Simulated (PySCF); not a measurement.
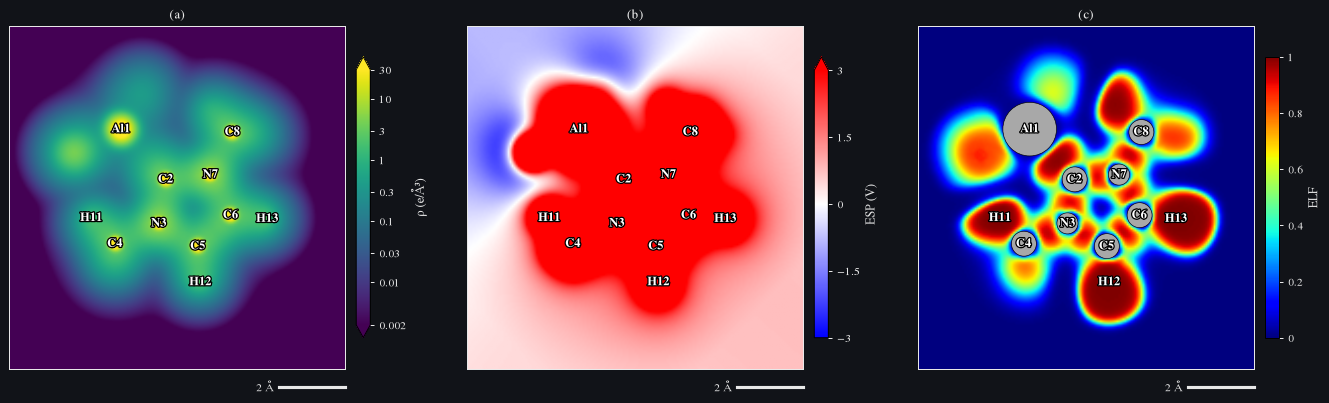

The picture shows: C5H8AlF3N2 (Al(IMe)F3). (a) total electron density; (b) molecular electrostatic potential; (c) electron localisation function on the plane of atoms N3, C5 and H12. Grey discs cover the atomic cores in the ELF map.

Geometry: PBE0-D3(BJ)/def2-SVP.

Method: PBE0/pcSseg-1 Al:pcSseg-2, SCF density, gas phase, non-relativistic (PySCF 2.14.0).

```yaml
atoms:
  - { symbol: Al, position_ang: [0.0103, -0.1478, -2.2649] }
  - { symbol: C, position_ang: [0.0194, 0.0074, -0.2324] }
  - { symbol: N, position_ang: [-0.2203, 1.0905, 0.5332] }
  - { symbol: C, position_ang: [-0.4833, 2.4199, 0.0115] }
  - { symbol: C, position_ang: [-0.1851, 0.7605, 1.8674] }
  - { symbol: C, position_ang: [0.0878, -0.5719, 1.9310] }
  - { symbol: N, position_ang: [0.2114, -1.0078, 0.6336] }
  - { symbol: C, position_ang: [0.4943, -2.3732, 0.2282] }
  - { symbol: H, position_ang: [-1.5395, 2.6847, 0.1629] }
  - { symbol: H, position_ang: [0.1545, 3.1509, 0.5262] }
  - { symbol: H, position_ang: [-0.2487, 2.4168, -1.0614] }
  - { symbol: H, position_ang: [-0.3440, 1.4920, 2.6550] }
  - { symbol: H, position_ang: [0.2103, -1.2328, 2.7846] }
  - { symbol: H, position_ang: [0.9177, -2.3462, -0.7850] }
  - { symbol: H, position_ang: [1.2228, -2.8161, 0.9193] }
  - { symbol: H, position_ang: [-0.4276, -2.9724, 0.2309] }
  - { symbol: F, position_ang: [1.2662, -1.2372, -2.5657] }
  - { symbol: F, position_ang: [0.2842, 1.4305, -2.8000] }
  - { symbol: F, position_ang: [-1.4934, -0.7544, -2.6898] }
```

### Describe what can be read from this map.

The section cuts through Al, C, N and H sites. C–N (1.35 Å): ρ is about 2.4 e/Å³ halfway; the ELF peaks at about 0.90 between the atoms; a covalent bond. C–C (1.36 Å): the density is about 2.2 e/Å³ at the midpoint; the ELF peaks at about 0.95 between the atoms, as expected for localised, covalent bonding. C–Al (2.04 Å): ρ is about 0.63 e/Å³ halfway; the ELF peaks at about 1 between the atoms (a polar covalent bond). C–H (1.09 Å): the density is about 2 e/Å³ at the midpoint; the ELF climbs to about 1 towards the hydrogen, as it does in any bond to H (an ordinary covalent bond to hydrogen). C–N (1.45 Å): ρ is about 1.9 e/Å³ halfway; the ELF peaks at about 0.95 between the atoms (a covalent bond). The ELF also peaks beside F18, away from the bonds: lone-pair regions. Outside the dense part of the molecule the potential is most negative (−2.2 V) near F18, which lies off the plane.

Timing: the PBE0/pcSseg-1 Al:pcSseg-2 NMR shielding run behind this (19 atoms in its input) needed 44 s of wall time on 2 threads of Intel Xeon 6975P-C, with a peak memory of 2 GiB. The host was shared, so the time is rough.
